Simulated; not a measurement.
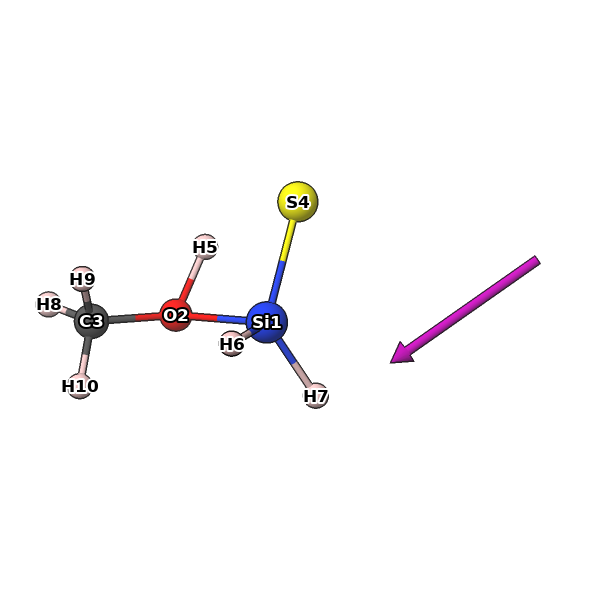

The arrow beside the molecule shows the direction of the dipole moment, from the negative to the positive end (its length means nothing). Computed geometry: PBE0-D4/def2-TZVP saddle-point search. Properties computed with RKS PBE0-D4/def2-TZVP.

Q: Estimate the dipole moment.

A: 4.43 D; it points from the side of S4 to the side of H10 (the outermost atoms at the two ends).

The run behind this (10 atoms in its input) took 90 s of wall time on 4 threads (processor not recorded). The program was a development build.
